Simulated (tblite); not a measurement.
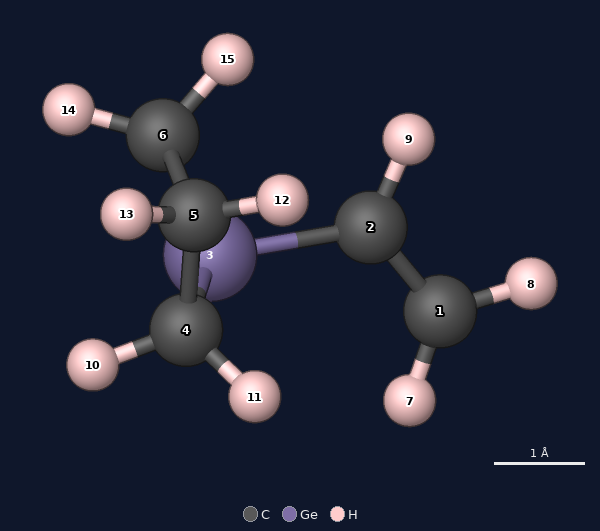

Figure 1. The starting structure (ball-and-stick view, seen at a tilt; atoms are numbered from 1 in the order of the input). Sticks mark near contacts. Bond lengths as drawn: C–C 1.34 to 1.50 Å, C–Ge 1.90 to 1.97 Å and C–H 1.08 to 1.12 Å.

**Run report: C5H9Ge, geometry relaxation (part 1 of 3)**

System: C5H9Ge, multiplicity 2.
Method: GFN2-xTB geometry optimisation, gas phase (tblite 0.8.0).

It belongs to a series of runs on one base structure; here: H removed from Ge.

**Log**
```
step      E/eV     max force
  0    -464.86076    3.377
  1    -465.16213    1.193
  2    -465.27133    1.111
  3    -465.37345    0.871
  4    -465.43993    0.599
  5    -465.47469    0.559
  6    -465.50036    0.398
  7    -465.51615    0.310
  8    -465.52514    0.215
  9    -465.52960    0.174
 10    -465.53233    0.145
 11    -465.53458    0.118
 12    -465.53665    0.138
 13    -465.53865    0.129
 14    -465.54035    0.105
 15    -465.54170    0.087
 16    -465.54273    0.086
 17    -465.54353    0.077
 18    -465.54429    0.077
 19    -465.54522    0.101
 20    -465.54655    0.099
 21    -465.54839    0.138
 22    -465.55035    0.132
 23    -465.55195    0.108
 24    -465.55337    0.100
 25    -465.55495    0.132
 26    -465.55718    0.161
 27    -465.56018    0.156
 28    -465.56328    0.121
 29    -465.56584    0.112
 30    -465.56778    0.100
 31    -465.56957    0.102
 32    -465.57131    0.087
 33    -465.57273    0.078
 34    -465.57385    0.087
 35    -465.57502    0.099
 36    -465.57676    0.121
 37    -465.57885    0.114
 38    -465.58061    0.089
 39    -465.58172    0.087
 40    -465.58236    0.058
 41    -465.58280    0.040
 42    -465.58314    0.042
 43    -465.58338    0.061
 44    -465.58361    0.053
 45    -465.58384    0.044
 46    -465.58409    0.040
 47    -465.58428    0.046
 48    -465.58456    0.053
 49    -465.58488    0.043
 50    -465.58522    0.040
 51    -465.58549    0.037
 52    -465.58570    0.037
 53    -465.58591    0.034
 54    -465.58611    0.037
 55    -465.58629    0.039
 56    -465.58646    0.038
 57    -465.58663    0.043
 58    -465.58687    0.040
 59    -465.58717    0.044
 60    -465.58744    0.041
 61    -465.58765    0.030
 62    -465.58782    0.036
 63    -465.58803    0.031
 64    -465.58828    0.042
 65    -465.58852    0.045
 66    -465.58873    0.040
 67    -465.58892    0.035
 68    -465.58910    0.031
 69    -465.58925    0.028
 70    -465.58933    0.019
 71    -465.58939    0.017
 72    -465.58944    0.026
 73    -465.58955    0.038
 74    -465.58975    0.050
 75    -465.59007    0.052
 76    -465.59044    0.044
 77    -465.59084    0.042
 78    -465.59123    0.051
 79    -465.59170    0.060
 80    -465.59239    0.070
 81    -465.59327    0.086
 82    -465.59171    0.199
 83    -465.59478    0.087
 84    -465.59549    0.071
 85    -465.59663    0.091
 86    -465.59686    0.144
 87    -465.59746    0.070
 88    -465.59850    0.059
 89    -465.59921    0.078
 90    -465.59966    0.055
 91    -465.59987    0.057
 92    -465.60006    0.046
 93    -465.60030    0.060
 94    -465.60061    0.045
 95    -465.60081    0.044
 96    -465.60093    0.027
 97    -465.60108    0.030
 98    -465.60124    0.029
 99    -465.60138    0.023
100    -465.60149    0.022
101    -465.60155    0.022
102    -465.60162    0.025
103    -465.60167    0.020
104    -465.60179    0.022
105    -465.60185    0.022
106    -465.60197    0.022
107    -465.60206    0.021
108    -465.60212    0.025
109    -465.60215    0.023
110    -465.60218    0.019
111    -465.60221    0.022
112    -465.60223    0.015
113    -465.60225    0.019
114    -465.60228    0.020
115    -465.60232    0.026
116    -465.60239    0.031
117    -465.60246    0.031
118    -465.60255    0.023
119    -465.60263    0.019
120    -465.60271    0.017
121    -465.60277    0.013
122    -465.60279    0.008
```

**Trajectory as extended XYZ (Å, eV, eV/Å), 32 of the 123 frames kept, from step=0 to step=122**
```
15
Properties=species:S:1:pos:R:3:forces:R:3 step=0 energy=-464.86076
C     2.8678   -0.4854   -0.3328   -0.2130   0.9820   1.0610
C     1.8398    0.3382   -0.0703    1.3310  -0.9790   0.7710
Ge    0.3019    0.4840   -1.1820    0.0410   1.1420  -1.7490
C    -1.0744   -0.8534   -0.9409   -0.6680  -3.2640  -0.5520
C    -1.7364   -0.1328    0.2012   -0.7460  -0.4240  -0.2400
C    -1.1969    1.2262   -0.1379    0.2130   2.0280   1.9400
H     2.9019   -1.1203   -1.2008    0.0980   0.0290   0.0940
H     3.6909   -0.4717    0.3944   -0.1440  -0.4040  -0.6420
H     1.8814    0.9465    0.8347    0.0620  -0.0140  -0.2660
H    -1.7693   -0.8497   -1.8202    0.6580  -0.4450   0.6670
H    -0.7203   -1.8763   -0.6678   -0.6080   0.3090  -0.5850
H    -1.4547   -0.5309    1.1962    0.0870   0.3950  -0.5690
H    -2.8434   -0.2053    0.1115    0.4980   0.1040   0.2300
H    -1.8937    1.8454   -0.7106    0.1260   0.0570   0.5690
H    -0.7989    1.6935    0.7977   -0.7340   0.4850  -0.7290
15
Properties=species:S:1:pos:R:3:forces:R:3 step=4 energy=-465.43993
C     2.8862   -0.4710   -0.3006   -0.1370   0.0860   0.1380
C     1.8518    0.3077   -0.0356   -0.1760   0.1550  -0.2370
Ge    0.2848    0.5505   -1.2863   -0.0640  -0.2360   0.4540
C    -1.1071   -0.9565   -0.9507    0.3890   0.2740  -0.2390
C    -1.7303   -0.1394    0.1641    0.0150   0.1210   0.1480
C    -1.2038    1.2753   -0.0715    0.2210   0.0730  -0.1730
H     2.9116   -1.1009   -1.1706    0.0620  -0.0710  -0.0990
H     3.7244   -0.5167    0.3688    0.2840  -0.1770   0.0890
H     1.8879    0.9563    0.8333   -0.0540  -0.0200  -0.0100
H    -1.7525   -0.9191   -1.8132   -0.2170  -0.5040  -0.2400
H    -0.7520   -1.9453   -0.7026   -0.1710  -0.1930  -0.0780
H    -1.4410   -0.5008    1.1477    0.2600  -0.0470   0.0420
H    -2.8257   -0.1917    0.1262    0.0680   0.1080  -0.0690
H    -1.8945    1.8728   -0.6512   -0.2030   0.2460   0.2380
H    -0.8441    1.7867    0.8147   -0.2770   0.1850   0.0360
15
Properties=species:S:1:pos:R:3:forces:R:3 step=8 energy=-465.52514
C     2.8866   -0.4704   -0.2841    0.0650  -0.0740  -0.0560
C     1.8487    0.3153   -0.0436    0.1430  -0.0620   0.0910
Ge    0.2751    0.5426   -1.2635    0.0810   0.0310  -0.0350
C    -1.0899   -0.9593   -0.9783   -0.2070  -0.0150   0.0560
C    -1.7123   -0.1287    0.1566    0.0560  -0.0180  -0.0630
C    -1.1945    1.2998   -0.0722   -0.1280  -0.0080   0.0290
H     2.9211   -1.0962   -1.1633   -0.0080  -0.0120  -0.0100
H     3.7515   -0.5476    0.3661   -0.1340   0.0340   0.0090
H     1.8776    0.9578    0.8293   -0.0620   0.0340   0.0140
H    -1.7666   -1.0050   -1.8314    0.0180  -0.0610   0.0300
H    -0.7840   -1.9737   -0.7231    0.0210   0.1570   0.0480
H    -1.3994   -0.4983    1.1357    0.1280   0.0060  -0.1250
H    -2.8083   -0.1729    0.1214    0.1130   0.0240   0.0020
H    -1.9189    1.9104   -0.6029   -0.0560   0.0230  -0.0150
H    -0.8910    1.8342    0.8256   -0.0280  -0.0580   0.0250
15
Properties=species:S:1:pos:R:3:forces:R:3 step=12 energy=-465.53665
C     2.8917   -0.4778   -0.2873   -0.0350   0.0220   0.0380
C     1.8586    0.3100   -0.0364   -0.0860   0.0010  -0.0340
Ge    0.2821    0.5452   -1.2627   -0.0550   0.0350  -0.0200
C    -1.1043   -0.9565   -0.9810    0.0990   0.0020  -0.0960
C    -1.7051   -0.1252    0.1499   -0.0230   0.0270  -0.0080
C    -1.2051    1.3052   -0.0723    0.0540   0.0540  -0.0290
H     2.9219   -1.1011   -1.1681    0.0060  -0.0050   0.0150
H     3.7444   -0.5503    0.3726    0.0290  -0.0360   0.0220
H     1.8694    0.9609    0.8322    0.0370  -0.0550  -0.0020
H    -1.7734   -1.0273   -1.8349   -0.0450   0.0130  -0.0060
H    -0.7826   -1.9587   -0.7137    0.0540   0.0210   0.0680
H    -1.3693   -0.4984    1.1167    0.0770  -0.0020  -0.0110
H    -2.7956   -0.1672    0.1237   -0.0810  -0.0200   0.0690
H    -1.9327    1.9186   -0.5983   -0.0080  -0.0250  -0.0140
H    -0.9043    1.8306    0.8320   -0.0240  -0.0320   0.0070
15
Properties=species:S:1:pos:R:3:forces:R:3 step=16 energy=-465.54273
C     2.8879   -0.4809   -0.2834   -0.0290  -0.0220   0.0050
C     1.8508    0.3044   -0.0373   -0.0010   0.0020  -0.0200
Ge    0.2772    0.5569   -1.2699    0.0000   0.0170  -0.0020
C    -1.1019   -0.9512   -0.9944   -0.0340   0.0280   0.0430
C    -1.7025   -0.1202    0.1417    0.0270  -0.0180   0.0050
C    -1.2071    1.3131   -0.0772   -0.0390  -0.0370   0.0090
H     2.9235   -1.1040   -1.1653    0.0040   0.0090   0.0310
H     3.7406   -0.5584    0.3801   -0.0530  -0.0070  -0.0140
H     1.8703    0.9514    0.8343   -0.0190  -0.0340  -0.0040
H    -1.7845   -1.0391   -1.8373    0.0380  -0.0170   0.0140
H    -0.7681   -1.9421   -0.6957    0.0320   0.0350  -0.0660
H    -1.3346   -0.4965    1.0969   -0.0100   0.0230  -0.0030
H    -2.7971   -0.1688    0.1414    0.0690  -0.0300   0.0410
H    -1.9426    1.9197   -0.5997    0.0190   0.0140  -0.0090
H    -0.9165    1.8236    0.8383   -0.0030   0.0380  -0.0300
15
Properties=species:S:1:pos:R:3:forces:R:3 step=20 energy=-465.54655
C     2.8757   -0.4884   -0.2794    0.0060  -0.0070  -0.0310
C     1.8414    0.3021   -0.0439   -0.0080  -0.0110   0.0270
Ge    0.2721    0.5701   -1.2757   -0.0050   0.0110  -0.0180
C    -1.1016   -0.9418   -0.9975    0.0690  -0.0320  -0.0480
C    -1.6947   -0.1196    0.1415    0.0030   0.0180   0.0500
C    -1.2146    1.3147   -0.0789    0.0410   0.0770  -0.0090
H     2.9250   -1.1071   -1.1595   -0.0230  -0.0530  -0.0800
H     3.7245   -0.5668    0.3854   -0.0150  -0.0070   0.0660
H     1.8641    0.9355    0.8356   -0.0550   0.0350   0.0230
H    -1.7831   -1.0499   -1.8366   -0.0210   0.0270  -0.0160
H    -0.7460   -1.9236   -0.7024    0.0460  -0.0500  -0.0240
H    -1.3112   -0.4904    1.0894    0.0490  -0.0170   0.0840
H    -2.7851   -0.1803    0.1659   -0.0520  -0.0200  -0.0100
H    -1.9452    1.9230   -0.6047   -0.0400  -0.0130  -0.0200
H    -0.9258    1.8304    0.8333    0.0040   0.0420   0.0070
15
Properties=species:S:1:pos:R:3:forces:R:3 step=24 energy=-465.55337
C     2.8533   -0.5053   -0.2805    0.0000   0.0180   0.0130
C     1.8228    0.2938   -0.0505   -0.0110  -0.0160  -0.0090
Ge    0.2630    0.5983   -1.2906    0.0160  -0.0130   0.0260
C    -1.0878   -0.9294   -1.0073    0.0190   0.0050   0.0290
C    -1.6745   -0.1174    0.1528    0.0520  -0.0190  -0.0380
C    -1.2233    1.3296   -0.0829   -0.0020  -0.0340   0.0030
H     2.9202   -1.1231   -1.1651   -0.0420   0.0610   0.0390
H     3.6839   -0.5864    0.4098   -0.0330  -0.0610  -0.0150
H     1.8349    0.9134    0.8419   -0.0280  -0.0050  -0.0470
H    -1.7817   -1.0603   -1.8355   -0.0030   0.0770   0.0630
H    -0.6911   -1.9016   -0.7280   -0.0120  -0.0100   0.0180
H    -1.2583   -0.4798    1.0948    0.0240   0.0260  -0.0480
H    -2.7654   -0.2082    0.2092    0.0680   0.0300  -0.0510
H    -1.9599    1.9243   -0.6190   -0.0450  -0.0800   0.0290
H    -0.9407    1.8601    0.8234   -0.0050   0.0200  -0.0120
15
Properties=species:S:1:pos:R:3:forces:R:3 step=28 energy=-465.56328
C     2.8229   -0.5208   -0.2776   -0.0840  -0.0410   0.0570
C     1.7928    0.2798   -0.0600   -0.0310   0.0920  -0.0070
Ge    0.2581    0.6295   -1.3038    0.0260   0.0330  -0.1140
C    -1.0545   -0.9157   -1.0137   -0.0370   0.0470   0.0560
C    -1.6290   -0.1180    0.1612    0.0300   0.0470   0.0630
C    -1.2298    1.3427   -0.0885   -0.0340  -0.0570  -0.0120
H     2.8958   -1.1247   -1.1676    0.0160   0.0060  -0.0410
H     3.6213   -0.6371    0.4416    0.0470  -0.0410  -0.0070
H     1.7826    0.8886    0.8359    0.0180   0.0290   0.0800
H    -1.7824   -1.0391   -1.8109    0.0390  -0.0200  -0.0240
H    -0.6263   -1.8815   -0.7546   -0.0920   0.0220   0.0020
H    -1.1769   -0.4596    1.0927    0.0090  -0.0200  -0.0060
H    -2.7171   -0.2329    0.2405    0.1030  -0.0010  -0.0080
H    -2.0002    1.8908   -0.6274    0.0120  -0.0330   0.0090
H    -0.9616    1.9058    0.8047   -0.0210  -0.0610  -0.0470
15
Properties=species:S:1:pos:R:3:forces:R:3 step=31 energy=-465.56957
C     2.7844   -0.5425   -0.2665   -0.0220  -0.0090  -0.0080
C     1.7657    0.2791   -0.0686    0.0640   0.0540   0.0460
Ge    0.2539    0.6652   -1.3316   -0.0210   0.0090  -0.0200
C    -1.0352   -0.8962   -1.0182    0.0380  -0.0200  -0.0700
C    -1.5859   -0.1124    0.1716    0.0220  -0.0260  -0.0110
C    -1.2418    1.3508   -0.0965    0.0660   0.0580  -0.0520
H     2.8808   -1.1261   -1.1701   -0.0200   0.0300   0.0060
H     3.5699   -0.6856    0.4665   -0.0640  -0.0190  -0.0320
H     1.7427    0.8658    0.8431    0.0080   0.0290   0.0480
H    -1.7793   -1.0373   -1.7964    0.0130   0.0070  -0.0320
H    -0.5801   -1.8518   -0.7736   -0.0740  -0.0350   0.0200
H    -1.0948   -0.4442    1.0836    0.0360  -0.0170   0.0780
H    -2.6634   -0.2565    0.2784   -0.0510  -0.0230   0.0510
H    -2.0336    1.8655   -0.6343   -0.0190  -0.0150  -0.0360
H    -0.9877    1.9341    0.7851    0.0240  -0.0240   0.0120
15
Properties=species:S:1:pos:R:3:forces:R:3 step=35 energy=-465.57502
C     2.7621   -0.5474   -0.2623    0.0100   0.0540  -0.0110
C     1.7633    0.2972   -0.0646   -0.0290   0.0240  -0.0080
Ge    0.2570    0.6762   -1.3457    0.0420  -0.0190   0.0630
C    -1.0189   -0.8929   -1.0214   -0.0380  -0.0310   0.0330
C    -1.5612   -0.1149    0.1783   -0.0250   0.0010  -0.0010
C    -1.2355    1.3531   -0.1078   -0.0490  -0.0570   0.0310
H     2.8629   -1.1145   -1.1750   -0.0540   0.0150  -0.0210
H     3.5398   -0.7153    0.4705   -0.0190  -0.0260   0.0410
H     1.7285    0.8705    0.8561    0.0370   0.0070   0.0030
H    -1.7718   -1.0178   -1.7944    0.0080   0.0030  -0.0330
H    -0.5878   -1.8596   -0.7796   -0.0030  -0.0280  -0.0130
H    -1.0667   -0.4404    1.0963    0.0130   0.0290  -0.0940
H    -2.6405   -0.2670    0.2914    0.0450  -0.0090   0.0530
H    -2.0488    1.8396   -0.6419    0.0460   0.0260  -0.0070
H    -0.9868    1.9411    0.7726    0.0150   0.0110  -0.0350
```

Timing: the GFN2-xTB geometry optimisation behind this (15 atoms in its input) took 0.55 s on one thread of Arm Neoverse V2, with a peak memory of 0.18 GiB. The host was shared with other jobs, which can slow a run.
